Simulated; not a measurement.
## Run report: Sc3Ir, single-point calculation

- system: Sc3Ir (Pm-3m, 4 atoms in the cell)
- method: DFT PBE, scalar-relativistic, plane waves, PAW, no spin polarisation

The structure was made by swapping elements on the sites of another compound; it need not be a known phase. It belongs to a series of runs on one base structure; here: Cu3Au (L1_2) type (Pm-3m, No. 221). Figures and captions count atoms from 1; the log counts them from 0 in places.

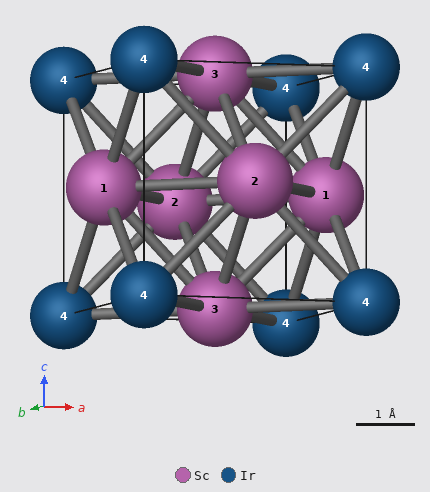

*The structure (ball-and-stick view of the cell of the calculation, seen at an oblique angle; atoms are numbered from 1 in the order of the input).*

Near neighbours in the crystal (not all of them lie inside the picture): Sc has 4 Ir at 2.91 Å and 8 Sc at 2.91 Å; Ir has 12 Sc at 2.91 Å.

Input
```yaml
crystal:
  lattice:
    - [4.115810005, 0.0, 0.0]
    - [0.0, 4.115810005, 0.0]
    - [0.0, 0.0, 4.115810005]
  atoms:
    - { symbol: Sc, position: [0.0, 0.5, 0.5] }
    - { symbol: Sc, position: [0.5, 0.0, 0.5] }
    - { symbol: Sc, position: [0.5, 0.5, 0.0] }
    - { symbol: Ir, position: [0.0, 0.0, 0.0] }
basis:
  ecutwfc: 420
kpoints:
  mp_grid: { grid: [4, 4, 4] }
hamiltonian:
  xc: pbe
scf:
  occupations: { method: gaussian, width: 0.1 }
  lower_state_search: "off"
output:
  forces: true
  stress: true
  eigenvalues: true
```

Hardware: 1 thread of Intel Xeon (Sapphire Rapids), 192 GiB of memory available, shared host.

Command:
```bash
dft run input.yaml --threads 1 --pin off --max-ram 2560MiB --backend cpu --events-out ev --progress --plain --runs-dir out
```

Output
```
Engine: dft, x86_64-unknown-linux-gnu
Pseudopotentials: kind: paw
Pseudopotential: Sc, paw, valence charge 11, recommended cutoff 420 eV (normal), Sc.paw
Pseudopotential: Ir, paw, valence charge 17, recommended cutoff 420 eV (normal), Ir.paw
Functional definition: PBE
  parameter kappa = 0.804
  parameter beta = 0.06672455060314922
  exchange = pbe_x(kappa = kappa, mu = beta*pi^2/3)
  correlation = pbe_c(beta = beta)
Crystal: 4 atoms, lattice volume = 69.721 Å³
Basis set: ecut = 420 eV, 1357 PW (Γ), exchange–correlation on 60×60×60 points (8 copies of the dense FFT grid, shifted against one another)
Bands: 30, of which v1, the nominal top of the filled ones, is band 25 counted from 1 (24 counted from 0)
Symmetry: 48 space group operations
Space group: Pm-3m (ITA 221), of the structure as read, at distance tolerance 4.1e-5 Å
k-points: 10 of 64
Non-local potential: Sc, projectors of the file, l = 0: 3, l = 1: 2, l = 2: 3, l = 3: 1
Non-local potential: Ir, projectors of the file, l = 0: 3, l = 1: 2, l = 2: 2, l = 3: 1
PAW form: soft (Blöchl's): semilocal exchange-correlation on the pseudo side does not see the compensation charge
PAW one-centre angular grid: Sc, 590 points (default); XC on 64 Gauss nodes
PAW one-centre angular grid: Ir, 590 points (default); XC on 64 Gauss nodes
Initial density: superposition of atomic densities (neutral atoms: chi_scale 0, normalization atom), corrected by the library's trained network
Initial wavefunctions: pseudopotential atomic-orbital guess
Functional: x = pbe(κ = 0.804, μ = 0.2195149727645171), c = pbe(β = 0.06672455060314922)
SCF iter   1: F=—  HF=-18343.925833 eV  |F-HF|=—  |Δ(HF+E_count)|=         —  Δρ=6.63e-3  dr2=7.53e-2  ethr=1.77e-3  ⟨swp⟩=3.8  Hψ=954  notcnv=0
preconditioner: auto → Resta (q_TF=auto, 2.581 Å⁻¹)  ε∞=30.9  [insulator: Δε(μ)=0.178 eV  Ē_g=3.448 eV  σ=0.100 eV  W_gap=0.50  n_scr=18 (ndim 8)  ℏωp=18.9 eV  f_vac=0.000  D(μ)=3.98/eV (n_scr^D=32)  ε∞_Penn≈30.9]
SCF iter   2: F=—  HF=-18343.917518 eV  |F-HF|=—  |Δ(HF+E_count)|=   8.32e-3  Δρ=3.05e-3  dr2=7.93e-3  ethr=1.51e-4  ⟨swp⟩=2.0  Hψ=463  notcnv=0  defer=2
preconditioner: auto → Kerker (q_TF=auto, 2.581 Å⁻¹)  [metal: Δε(μ)=0.109 eV  Ē_g=3.522 eV  σ=0.100 eV  W_gap=0.47  n_scr=18 (ndim 8)  ℏωp=18.9 eV  f_vac=0.000  D(μ)=3.51/eV (n_scr^D=26)]
SCF iter   3: F=—  HF=-18343.916442 eV  |F-HF|=—  |Δ(HF+E_count)|=   1.08e-3  Δρ=1.63e-3  dr2=3.12e-3  ethr=1.59e-5  ⟨swp⟩=2.0  Hψ=347  notcnv=0  defer=2
SCF iter   4: F=—  HF=-18343.915853 eV  |F-HF|=—  |Δ(HF+E_count)|=   5.90e-4  Δρ=7.37e-4  dr2=6.30e-4  ethr=6.24e-6  ⟨swp⟩=1.3  Hψ=302  notcnv=0  defer=2
SCF iter   5: F=—  HF=-18343.915693 eV  |F-HF|=—  |Δ(HF+E_count)|=   1.60e-4  Δρ=1.53e-4  dr2=3.01e-5  ethr=1.26e-6  ⟨swp⟩=2.0  Hψ=360  notcnv=0  defer=2
SCF iter   6: F=—  HF=-18343.915625 eV  |F-HF|=—  |Δ(HF+E_count)|=   6.86e-5  Δρ=1.75e-5  dr2=3.09e-7  ethr=6.03e-8  ⟨swp⟩=2.0  Hψ=378  notcnv=0  defer=2
SCF iter   7: F=-18343.915625 eV  HF=-18343.915625 eV  |F-HF|=2.11e-10  |Δ(HF+E_count)|=   4.38e-8  Δρ=1.69e-6  dr2=1.62e-9  ethr=2.00e-10  ⟨swp⟩=5.9  Hψ=1113  notcnv=0
SCF 1 converged in 7 iterations: F = -18343.915625 eV  dr2 = 1.62e-9
  greatest PAW one-centre occupation: 1.000 electrons in one spin orbital (limit 2), on the Ir atom at site 3 (counted from 0), in its partial waves of l = 0
SCF converged after 7 iterations
Free energy (F): -18343.915625 eV
Harris-Foulkes:  -18343.915625 eV  (|F-HF|=2.11e-10)
Internal energy: -18343.898913 eV  (E = F + TS)
E sigma→0 (E₀):  -18343.907269 eV
Entropy (-TS):   -0.016712 eV (-4.178 meV/atom)
Fermi energy:    15.509013 eV
--- Per-component energies (eV) ---
  E_band       = -536.134512
  E_kinetic    = 1418.484686
  E_local      = -3579.967209  (includes V_loc(G=0)·N_el)
  E_nonlocal   = 326.422667
  E_hartree    = 1288.273629
  E_xc         = -585.892911
  E_vxc        = -694.237418  (∫ρ·V_xc dr)
  E_paw        = -12092.011506  (= ΣΔE_a)
  E_vpaw       = -583.384629  (= ΣTr[D̂ρ^β])
  E_aug_tail   = 0.000104  (compensation charges beyond the density's cutoff)
  E_ewald      = -5119.208373
  E_smearing   = -0.016712  (= −TS)
  E_closure    = 0.000000  (closes the sum)
  Σ components = -18343.915625   (vs F -18343.915625, Δ=0.00e0)
--- Forces (eV/Å), atoms counted from 1 ---
  atom   1  Sc     0.00000000     0.00000000     0.00000000
  atom   2  Sc    -0.00000000    -0.00000000     0.00000000
  atom   3  Sc     0.00000000     0.00000000     0.00000000
  atom   4  Ir    -0.00000000     0.00000000     0.00000000
  max |Σ_I F_I| component: 2.59e-29 eV/Å
--- Stress (GPa, compression-positive) ---
       13.060808       0.000000       0.000000
        0.000000      13.060808       0.000000
        0.000000       0.000000      13.060808
  P = ⅓ Tr σ = 13.0608 GPa (130.608 kbar)
--- Band table (eV; the first three rows and the last of 10) ---
  k-point 0: bands = ["-76.2357", "-33.5742", "-33.3377", "-33.3377", "-33.1166", "-33.1166", "-33.1166", "-12.5476", "-12.5476", "-12.5476", "-12.0249", "-12.0249", "-12.0249", "-11.7874", "-11.7874", "-11.7874", "8.6346", "11.3691", "11.3691", "12.2052", "12.2052", "12.2052", "12.4777", "16.1326", "16.1326", "16.1326", "17.7082", "17.7082", "18.5150", "18.5150"]
  k-point 1: bands = ["-76.2357", "-33.5568", "-33.3753", "-33.3372", "-33.1164", "-33.1164", "-33.0966", "-12.4892", "-12.4892", "-12.4539", "-12.0521", "-12.0521", "-12.0376", "-11.9178", "-11.8271", "-11.8271", "9.3205", "11.7064", "11.7382", "12.3975", "12.5318", "12.5318", "12.8972", "15.7609", "16.0603", "16.0893", "16.0893", "17.2900", "17.2900", "17.8820"]
  k-point 2: bands = ["-76.2356", "-33.5320", "-33.4166", "-33.3367", "-33.1162", "-33.1162", "-33.0804", "-12.4115", "-12.4115", "-12.2108", "-12.1974", "-12.1020", "-12.1020", "-12.0503", "-11.8635", "-11.8635", "10.4354", "11.9296", "12.0913", "12.6338", "13.0041", "13.0041", "13.8552", "13.9765", "15.3512", "15.3999", "15.3999", "17.4487", "17.4597", "17.4597"]
  k-point 9: bands = ["-76.2356", "-33.4142", "-33.4142", "-33.4142", "-33.1191", "-33.1191", "-33.1191", "-12.8678", "-12.4523", "-12.4523", "-12.4523", "-11.8394", "-11.8394", "-11.7717", "-11.7717", "-11.7717", "11.2941", "11.6723", "11.6723", "11.6723", "13.5906", "13.5906", "15.7275", "15.7275", "15.7275", "16.1744", "16.1744", "16.1744", "16.6234", "17.0855"]
```

Summary

```tsv
quantity	value
outcome	converged
space group (tolerance 0.01 Å)	Pm-3m (221)
electrons treated	50
free energy	−18343.9156 eV
Fermi energy	15.509 eV
gap on the k-point mesh	none (metallic)
pressure	13.06 GPa
largest force (length of the vector)	under 0.001 eV/Å
wall time	2.2 s
peak memory	0.35 GiB
```

Remarks

Spin–orbit coupling is left out, which matters for Ir. The cell is under a pressure of 13.1 GPa at this level, so it is not at its equilibrium volume.
